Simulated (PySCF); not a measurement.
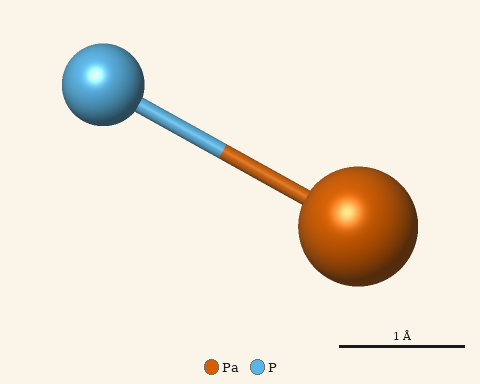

A diatomic species, drawn at its B97-3/ANO-RCC-VDZP (UKS) bond length. State: neutral, triplet. Singly occupied orbitals: φ↑ σ↑. Program: PySCF 2.14.0; spin-free X2C-1e, Gaussian nucleus.

Give the equilibrium distance, the harmonic wavenumber and the dissociation energy to ground-configuration atoms with B97-3/ANO-RCC-VDZP (UKS); PBE0/ANO-RCC-VDZP (UKS); SCS-MP2/ANO-RCC-VDZP (ROHF); r2SCAN/ANO-RCC-VDZP (UKS).

The species is PaP.

```csv
level,r_e (Å),ω_e (cm⁻¹),D_e (eV)
B97-3/ANO-RCC-VDZP (UKS),2.334,486,4.13
PBE0/ANO-RCC-VDZP (UKS),2.320,501,4.20
SCS-MP2/ANO-RCC-VDZP (ROHF),2.363,466,4.35
r2SCAN/ANO-RCC-VDZP (UKS),2.336,458,4.16
```
